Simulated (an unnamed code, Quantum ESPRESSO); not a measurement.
# LiY (Pm-3m): what a setting does to the phonons, part 2 of 4

Wanted: convergence of the phonon frequencies of LiY (Pm-3m).

Quantum ESPRESSO 7.5; DFT PBEsol, scalar-relativistic, plane waves, GBRV ultrasoft pseudopotentials.

So far. Step 2 (A probe with smearing): No gap opens on this mesh, so smearing is kept; the start stands at 5.4 GPa. Step 4 (Ground state): The cell stands at 0.03 GPa, close enough for phonons. The relaxed cell has a = 3.680 Å (conventional setting).

The structure was built from a prototype and need not be the compound's stable phase.

## Step 5: Zone-centre response

At q = 0 one unit cell holds all displacements; symmetry groups them into irreducible representations that are solved one by one. With smeared occupations no response to a homogeneous field can be asked.

Contents of ph.in:

```
phonons
&INPUTPH
  prefix       = 'x'
  outdir       = './tmp'
  fildyn       = 'g.dyn'
  tr2_ph       = 1.0d-18
  alpha_mix(1) = 0.4
  nmix_ph      = 8
/
0.000000000 0.000000000 0.000000000
```

Command:

```console
$ OMP_NUM_THREADS=1 mpirun -n 4 ph.x -nk 4 -in ph.in > ph.out
```

The program printed:

```text
[banners, grids, parts of the stress and lines that vanish by symmetry left out]
[banner, memory and clock lines left out]
Program PHONON v.7.5

     ./tmp/x.save/

     IMPORTANT: XC functional enforced from input :
     Exchange-correlation= PBESOL
                           (   1   4  10   8   0   0   0)
     Any further DFT definition will be discarded
     Please, verify this is what you really want

     G-vector sticks info

     Reading collected, re-writing distributed wavefunctions in ./tmp/

     Number and degeneracy of irreps per q-point
       N         xq(1)         xq(2)         xq(3)   N irreps
       1   0.000000000   0.000000000   0.000000000       2
        3   3

     Calculation of q =    0.0000000   0.0000000   0.0000000

     phonons

     bravais-lattice index     =            1
     lattice parameter (alat)  =       6.9541  a.u.
     unit-cell volume          =     336.2912 (a.u.)^3
     number of atoms/cell      =            2
     number of atomic types    =            2
     kinetic-energy cut-off    =      45.0000  Ry
     charge density cut-off    =     270.0000  Ry
     convergence threshold     =      1.0E-18
     beta                      =       0.4000
     number of iterations used =            8
     Exchange-correlation= PBESOL
                           (   1   4  10   8   0   0   0)

     celldm(1)=    6.95406  celldm(2)=    0.00000  celldm(3)=    0.00000
     celldm(4)=    0.00000  celldm(5)=    0.00000  celldm(6)=    0.00000

     crystal axes: (cart. coord. in units of alat)
               a(1) = (  1.0000  0.0000  0.0000 )
               a(2) = (  0.0000  1.0000  0.0000 )
               a(3) = (  0.0000  0.0000  1.0000 )

     reciprocal axes: (cart. coord. in units 2 pi/alat)
               b(1) = (  1.0000  0.0000  0.0000 )
               b(2) = (  0.0000  1.0000  0.0000 )
               b(3) = (  0.0000  0.0000  1.0000 )

     Atoms inside the unit cell:

     Cartesian axes

     site n.  atom      mass           positions (alat units)
        1  Y      88.9058   tau(    1) = (    0.50000    0.50000    0.50000  )
        2  Li      6.9400   tau(    2) = (    0.00000    0.00000    0.00000  )

     Computing dynamical matrix for
                    q = (   0.0000000   0.0000000   0.0000000 )

     49 Sym.Ops. (with q -> -q+G )

     G cutoff =  330.7356  (  25269 G-vectors)     FFT grid: ( 40, 40, 40)
     G cutoff =  220.4904  (  13613 G-vectors)  smooth grid: ( 30, 30, 30)

     number of k points=    56  Marzari-Vanderbilt smearing, width (Ry)=  0.0200
                       cart. coord. in units 2pi/alat
        k(    1) = (   0.0000000   0.0000000   0.0000000), wk =   0.0020000
        k(    2) = (   0.0000000   0.0000000   0.1000000), wk =   0.0120000
        k(    3) = (   0.0000000   0.0000000   0.2000000), wk =   0.0120000
        [... further k-points left out ...]

     PseudoPot. # 1 for Y  read from file:
     ./pseudo/Y.upf
     Pseudo is Ultrasoft + core correction, Zval = 11.0
     Using radial grid of  885 points,  6 beta functions with:
                l(1) =   0
                l(2) =   0
                l(3) =   1
                l(4) =   1
                l(5) =   2
                l(6) =   2
     Q(r) pseudized with  8 coefficients,  rinner =    1.200   1.200   1.200
                                                       1.200   1.200

     PseudoPot. # 2 for Li read from file:
     ./pseudo/Li.upf
     Pseudo is Ultrasoft, Zval =  3.0
     Using radial grid of  751 points,  5 beta functions with:
                l(1) =   0
                l(2) =   0
                l(3) =   0
                l(4) =   1
                l(5) =   1
     Q(r) pseudized with 10 coefficients,  rinner =    1.150   1.150   1.150

     Mode symmetry, O_h (m-3m)  point group:

     Atomic displacements:
     There are    2 irreducible representations

     Representation     1      3 modes -  To be done

     Representation     2      3 modes -  To be done

     Alpha used in Ewald sum =   2.7000

     Representation #   1 modes #   1   2   3

     Self-consistent Calculation
      thresh= 1.000E-02 alpha_mix =  0.400 |ddv_scf|^2 =  1.013E-07
      thresh= 3.182E-05 alpha_mix =  0.400 |ddv_scf|^2 =  1.772E-08
      thresh= 1.331E-05 alpha_mix =  0.400 |ddv_scf|^2 =  1.356E-09
      thresh= 3.683E-06 alpha_mix =  0.400 |ddv_scf|^2 =  3.688E-11
      thresh= 6.073E-07 alpha_mix =  0.400 |ddv_scf|^2 =  4.127E-13
      thresh= 6.424E-08 alpha_mix =  0.400 |ddv_scf|^2 =  7.700E-14
      thresh= 2.775E-08 alpha_mix =  0.400 |ddv_scf|^2 =  1.702E-16
      thresh= 1.305E-09 alpha_mix =  0.400 |ddv_scf|^2 =  2.752E-18
      thresh= 1.659E-10 alpha_mix =  0.400 |ddv_scf|^2 =  1.133E-19

     End of self-consistent calculation

     Convergence has been achieved

     Representation #   2 modes #   4   5   6

     Self-consistent Calculation
      thresh= 1.000E-02 alpha_mix =  0.400 |ddv_scf|^2 =  9.004E-07
      thresh= 9.489E-05 alpha_mix =  0.400 |ddv_scf|^2 =  5.095E-08
      thresh= 2.257E-05 alpha_mix =  0.400 |ddv_scf|^2 =  2.803E-09
      thresh= 5.294E-06 alpha_mix =  0.400 |ddv_scf|^2 =  5.892E-12
      thresh= 2.427E-07 alpha_mix =  0.400 |ddv_scf|^2 =  1.403E-12
      thresh= 1.184E-07 alpha_mix =  0.400 |ddv_scf|^2 =  5.118E-15
      thresh= 7.154E-09 alpha_mix =  0.400 |ddv_scf|^2 =  8.315E-17
      thresh= 9.118E-10 alpha_mix =  0.400 |ddv_scf|^2 =  8.801E-18
      thresh= 2.967E-10 alpha_mix =  0.400 |ddv_scf|^2 =  2.249E-19

     End of self-consistent calculation

     Convergence has been achieved

     Number of q in the star =    1
     List of q in the star:
          1   0.000000000   0.000000000   0.000000000

     Diagonalizing the dynamical matrix

     q = (    0.000000000   0.000000000   0.000000000 )

 **************************************************************************
     freq (    1) =      -0.743925 [THz] =     -24.814668 [cm-1]
     freq (    2) =      -0.743925 [THz] =     -24.814668 [cm-1]
     freq (    3) =      -0.743925 [THz] =     -24.814668 [cm-1]
     freq (    4) =       9.831576 [THz] =     327.946072 [cm-1]
     freq (    5) =       9.831576 [THz] =     327.946072 [cm-1]
     freq (    6) =       9.831576 [THz] =     327.946072 [cm-1]
 **************************************************************************

     Mode symmetry, O_h (m-3m)  point group:

     freq (   1-   3) =        -24.8  [cm-1]   --> T_1u G_15  G_4- I
     freq (   4-   6) =        327.9  [cm-1]   --> T_1u G_15  G_4- I
```

Hardware: 4 MPI ranks of Arm Neoverse V2, shared host.

Numbers from this step:

- largest acoustic frequency at the zone centre before the sum rule: -24.81 cm⁻¹
- highest optical zone-centre mode (no LO-TO term): 327.9 cm⁻¹
- lowest optical zone-centre mode: 327.9 cm⁻¹

The acoustic modes at Γ come out as far as 24.8 cm⁻¹ from zero, where they should vanish, a sizeable error of basis and grid or of the response kernel of this functional.

## Step 6: Zone-centre analysis

A rigid shift of the crystal must cost nothing, but grids and finite bases break this; the acoustic sum rule is imposed before the matrix is diagonalised again.

Contents of dynmat.in:

```
&INPUT
  fildyn = 'g.dyn'
  asr    = 'simple'
  fileig = 'dynmat.eig'
/
```

Command:

```console
$ dynmat.x -in dynmat.in > dynmat.out
```

The program printed:

```text
[banner, memory and clock lines left out]
Program DYNMAT v.7.5

     Reading Dynamical Matrix from file g.dyn
     ...Force constants read
     ...epsilon and Z* not read (not found on file)
     A direction for q was not specified:TO-LO splitting will be absent

     Polarizability (A^3 units)
     multiply by 1.000000 for Clausius-Mossotti correction
         0.000000    0.000000    0.000000
         0.000000    0.000000    0.000000
         0.000000    0.000000    0.000000

     IR activities are in (D/A)^2/amu units

# mode   [cm-1]    [THz]      IR
    1     -0.00   -0.0000    0.0000
    2     -0.00   -0.0000    0.0000
    3     -0.00   -0.0000    0.0000
    4    332.31    9.9623    0.0000
    5    332.31    9.9623    0.0000
    6    332.31    9.9623    0.0000
```

Numbers from this step:

```
highest optical zone-centre mode (no LO-TO term) : 332.3 cm⁻¹
lowest optical zone-centre mode                  : 332.3 cm⁻¹
```

Unit eigenvectors of the mass-weighted matrix after the sum rule; no LO-TO term. The modes at Γ (shares of kinetic energy by element, %):

```
mode  frequency (cm⁻¹)  symmetry  Y %  Li %
   1               0.0  acoustic   93     7
   2               0.0  acoustic   93     7
   3               0.0  acoustic   93     7
   4             332.3       T1u    7    93
   5             332.3       T1u    7    93
   6             332.3       T1u    7    93
```

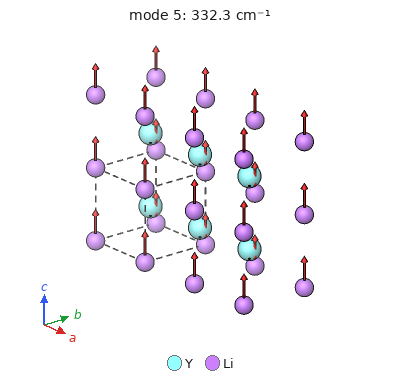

Displacement patterns of mode 5 at Γ; arrows are exaggerated. 3×1×2 cells are drawn. Some periodic images of atoms are drawn too.

The rule also moves an optical mode by 4.4 cm⁻¹.

## Step 7: Zone-centre response, tr2_ph 1e-08

tr2_ph bounds the squared change of the induced potential; errors in the frequencies go with its root.

It starts from a fresh copy of the ground state of step 4.

Contents of ph.in:

```
phonons
&INPUTPH
  prefix       = 'x'
  outdir       = './tmp'
  fildyn       = 's.dyn'
  tr2_ph       = 1.0d-08
  alpha_mix(1) = 0.4
  nmix_ph      = 8
/
0.000000000 0.000000000 0.000000000
```

Command:

```console
$ OMP_NUM_THREADS=1 mpirun -n 4 ph.x -nk 4 -in ph.in > ph.out
```

The program printed:

```text
[banners, grids, parts of the stress and lines that vanish by symmetry left out]
[banner, memory and clock lines left out]
Program PHONON v.7.5

[...]
Exchange-correlation= PBESOL
                           (   1   4  10   8   0   0   0)
[...]
kinetic-energy cut-off    =      45.0000  Ry
     charge density cut-off    =     270.0000  Ry
     convergence threshold     =      1.0E-08
[...]
Exchange-correlation= PBESOL
                           (   1   4  10   8   0   0   0)
[...]
q = (   0.0000000   0.0000000   0.0000000 )
     49 Sym.Ops. (with q -> -q+G )
     G cutoff =  330.7356  (  25269 G-vectors)     FFT grid: ( 40, 40, 40)
     G cutoff =  220.4904  (  13613 G-vectors)  smooth grid: ( 30, 30, 30)
     number of k points=    56  Marzari-Vanderbilt smearing, width (Ry)=  0.0200
[...]
Mode symmetry, O_h (m-3m)  point group:
[...]
Representation #   1 modes #   1   2   3
[...]
End of self-consistent calculation
     Convergence has been achieved
     Representation #   2 modes #   4   5   6
[...]
End of self-consistent calculation
     Convergence has been achieved
[...]
q = (    0.000000000   0.000000000   0.000000000 )
[...]
freq (    1) =     -46.647326 [THz] =   -1555.987321 [cm-1]
     freq (    2) =     -46.647326 [THz] =   -1555.987321 [cm-1]
     freq (    3) =     -46.647326 [THz] =   -1555.987321 [cm-1]
     freq (    4) =     -13.392806 [THz] =    -446.735928 [cm-1]
     freq (    5) =     -13.392806 [THz] =    -446.735928 [cm-1]
     freq (    6) =     -13.392806 [THz] =    -446.735928 [cm-1]
[...]
Mode symmetry, O_h (m-3m)  point group:
     freq (   1-   3) =      -1556.0  [cm-1]   --> T_1u G_15  G_4- I
     freq (   4-   6) =       -446.7  [cm-1]   --> T_1u G_15  G_4- I
```

## Step 8: Zone-centre response, tr2_ph 1e-10

It starts from a fresh copy of the ground state of step 4.

ph.in, as its differences from that of step 7:

```diff
@@ -5,3 +5,3 @@
   fildyn       = 's.dyn'
-  tr2_ph       = 1.0d-08
+  tr2_ph       = 1.0d-10
   alpha_mix(1) = 0.4
```

The program printed:

```text
[banners, grids, parts of the stress and lines that vanish by symmetry left out]
[banner, memory and clock lines left out]
Program PHONON v.7.5

[...]
Exchange-correlation= PBESOL
                           (   1   4  10   8   0   0   0)
[...]
kinetic-energy cut-off    =      45.0000  Ry
     charge density cut-off    =     270.0000  Ry
     convergence threshold     =      1.0E-10
[...]
Exchange-correlation= PBESOL
                           (   1   4  10   8   0   0   0)
[...]
q = (   0.0000000   0.0000000   0.0000000 )
     49 Sym.Ops. (with q -> -q+G )
     G cutoff =  330.7356  (  25269 G-vectors)     FFT grid: ( 40, 40, 40)
     G cutoff =  220.4904  (  13613 G-vectors)  smooth grid: ( 30, 30, 30)
     number of k points=    56  Marzari-Vanderbilt smearing, width (Ry)=  0.0200
[...]
Mode symmetry, O_h (m-3m)  point group:
[...]
Representation #   1 modes #   1   2   3
[...]
End of self-consistent calculation
     Convergence has been achieved
     Representation #   2 modes #   4   5   6
[...]
End of self-consistent calculation
     Convergence has been achieved
[...]
q = (    0.000000000   0.000000000   0.000000000 )
[...]
freq (    1) =      -6.466059 [THz] =    -215.684527 [cm-1]
     freq (    2) =      -6.466059 [THz] =    -215.684527 [cm-1]
     freq (    3) =      -6.466059 [THz] =    -215.684527 [cm-1]
     freq (    4) =       1.363286 [THz] =      45.474331 [cm-1]
     freq (    5) =       1.363286 [THz] =      45.474331 [cm-1]
     freq (    6) =       1.363286 [THz] =      45.474331 [cm-1]
[...]
Mode symmetry, O_h (m-3m)  point group:
     freq (   1-   3) =       -215.7  [cm-1]   --> T_1u G_15  G_4- I
     freq (   4-   6) =         45.5  [cm-1]   --> T_1u G_15  G_4- I
```

## Step 9: Zone-centre response, tr2_ph 1e-12

It starts from a fresh copy of the ground state of step 4.

ph.in, as its differences from that of step 8:

```diff
@@ -5,3 +5,3 @@
   fildyn       = 's.dyn'
-  tr2_ph       = 1.0d-10
+  tr2_ph       = 1.0d-12
   alpha_mix(1) = 0.4
```

The program printed:

```text
[banners, grids, parts of the stress and lines that vanish by symmetry left out]
[banner, memory and clock lines left out]
Program PHONON v.7.5

[...]
Exchange-correlation= PBESOL
                           (   1   4  10   8   0   0   0)
[...]
kinetic-energy cut-off    =      45.0000  Ry
     charge density cut-off    =     270.0000  Ry
     convergence threshold     =      1.0E-12
[...]
Exchange-correlation= PBESOL
                           (   1   4  10   8   0   0   0)
[...]
q = (   0.0000000   0.0000000   0.0000000 )
     49 Sym.Ops. (with q -> -q+G )
     G cutoff =  330.7356  (  25269 G-vectors)     FFT grid: ( 40, 40, 40)
     G cutoff =  220.4904  (  13613 G-vectors)  smooth grid: ( 30, 30, 30)
     number of k points=    56  Marzari-Vanderbilt smearing, width (Ry)=  0.0200
[...]
Mode symmetry, O_h (m-3m)  point group:
[...]
Representation #   1 modes #   1   2   3
[...]
End of self-consistent calculation
     Convergence has been achieved
     Representation #   2 modes #   4   5   6
[...]
End of self-consistent calculation
     Convergence has been achieved
[...]
q = (    0.000000000   0.000000000   0.000000000 )
[...]
freq (    1) =       0.809939 [THz] =      27.016665 [cm-1]
     freq (    2) =       0.809939 [THz] =      27.016665 [cm-1]
     freq (    3) =       0.809939 [THz] =      27.016665 [cm-1]
     freq (    4) =      10.631435 [THz] =     354.626508 [cm-1]
     freq (    5) =      10.631435 [THz] =     354.626508 [cm-1]
     freq (    6) =      10.631435 [THz] =     354.626508 [cm-1]
[...]
Mode symmetry, O_h (m-3m)  point group:
     freq (   1-   3) =         27.0  [cm-1]   --> T_1u G_15  G_4- I
     freq (   4-   6) =        354.6  [cm-1]   --> T_1u G_15  G_4- I
```

Hardware: 4 MPI ranks.

## Step 10: Zone-centre response, tr2_ph 1e-14

It starts from a fresh copy of the ground state of step 4.

ph.in, as its differences from that of step 9:

```diff
@@ -5,3 +5,3 @@
   fildyn       = 's.dyn'
-  tr2_ph       = 1.0d-12
+  tr2_ph       = 1.0d-14
   alpha_mix(1) = 0.4
```

The program printed:

```text
[banners, grids, parts of the stress and lines that vanish by symmetry left out]
[banner, memory and clock lines left out]
Program PHONON v.7.5

[...]
Exchange-correlation= PBESOL
                           (   1   4  10   8   0   0   0)
[...]
kinetic-energy cut-off    =      45.0000  Ry
     charge density cut-off    =     270.0000  Ry
     convergence threshold     =      1.0E-14
[...]
Exchange-correlation= PBESOL
                           (   1   4  10   8   0   0   0)
[...]
q = (   0.0000000   0.0000000   0.0000000 )
     49 Sym.Ops. (with q -> -q+G )
     G cutoff =  330.7356  (  25269 G-vectors)     FFT grid: ( 40, 40, 40)
     G cutoff =  220.4904  (  13613 G-vectors)  smooth grid: ( 30, 30, 30)
     number of k points=    56  Marzari-Vanderbilt smearing, width (Ry)=  0.0200
[...]
Mode symmetry, O_h (m-3m)  point group:
[...]
Representation #   1 modes #   1   2   3
[...]
End of self-consistent calculation
     Convergence has been achieved
     Representation #   2 modes #   4   5   6
[...]
End of self-consistent calculation
     Convergence has been achieved
[...]
q = (    0.000000000   0.000000000   0.000000000 )
[...]
freq (    1) =      -0.916094 [THz] =     -30.557597 [cm-1]
     freq (    2) =      -0.916094 [THz] =     -30.557597 [cm-1]
     freq (    3) =      -0.916094 [THz] =     -30.557597 [cm-1]
     freq (    4) =       9.861994 [THz] =     328.960716 [cm-1]
     freq (    5) =       9.861994 [THz] =     328.960716 [cm-1]
     freq (    6) =       9.861994 [THz] =     328.960716 [cm-1]
[...]
Mode symmetry, O_h (m-3m)  point group:
     freq (   1-   3) =        -30.6  [cm-1]   --> T_1u G_15  G_4- I
     freq (   4-   6) =        329.0  [cm-1]   --> T_1u G_15  G_4- I
```

## Step 11: Zone-centre response, tr2_ph 1e-16

It starts from a fresh copy of the ground state of step 4.

ph.in, as its differences from that of step 10:

```diff
@@ -5,3 +5,3 @@
   fildyn       = 's.dyn'
-  tr2_ph       = 1.0d-14
+  tr2_ph       = 1.0d-16
   alpha_mix(1) = 0.4
```

The program printed:

```text
[banners, grids, parts of the stress and lines that vanish by symmetry left out]
[banner, memory and clock lines left out]
Program PHONON v.7.5

[...]
Exchange-correlation= PBESOL
                           (   1   4  10   8   0   0   0)
[...]
kinetic-energy cut-off    =      45.0000  Ry
     charge density cut-off    =     270.0000  Ry
     convergence threshold     =      1.0E-16
[...]
Exchange-correlation= PBESOL
                           (   1   4  10   8   0   0   0)
[...]
q = (   0.0000000   0.0000000   0.0000000 )
     49 Sym.Ops. (with q -> -q+G )
     G cutoff =  330.7356  (  25269 G-vectors)     FFT grid: ( 40, 40, 40)
     G cutoff =  220.4904  (  13613 G-vectors)  smooth grid: ( 30, 30, 30)
     number of k points=    56  Marzari-Vanderbilt smearing, width (Ry)=  0.0200
[...]
Mode symmetry, O_h (m-3m)  point group:
[...]
Representation #   1 modes #   1   2   3
[...]
End of self-consistent calculation
     Convergence has been achieved
     Representation #   2 modes #   4   5   6
[...]
End of self-consistent calculation
     Convergence has been achieved
[...]
q = (    0.000000000   0.000000000   0.000000000 )
[...]
freq (    1) =      -0.757232 [THz] =     -25.258527 [cm-1]
     freq (    2) =      -0.757232 [THz] =     -25.258527 [cm-1]
     freq (    3) =      -0.757232 [THz] =     -25.258527 [cm-1]
     freq (    4) =       9.834833 [THz] =     328.054731 [cm-1]
     freq (    5) =       9.834833 [THz] =     328.054731 [cm-1]
     freq (    6) =       9.834833 [THz] =     328.054731 [cm-1]
[...]
Mode symmetry, O_h (m-3m)  point group:
     freq (   1-   3) =        -25.3  [cm-1]   --> T_1u G_15  G_4- I
     freq (   4-   6) =        328.1  [cm-1]   --> T_1u G_15  G_4- I
```

Hardware: 4 MPI ranks.

The highest optical mode lies at 328.1 cm⁻¹, -0.9 from the run before; 15 response iterations.

(Continued in part 3 of 4.)

[Host names and launcher messages were left out of these logs when they were recorded.]

[Logs are printed without paths, hosts, clocks, repeated set-up lines and the standing remarks that a program may print on its own settings, such as how far it seeks lower states.]

[Hosts, paths, dates, database ids (printed as entryN), source tags and the programs' standing remarks are cut or masked in the printed files.]
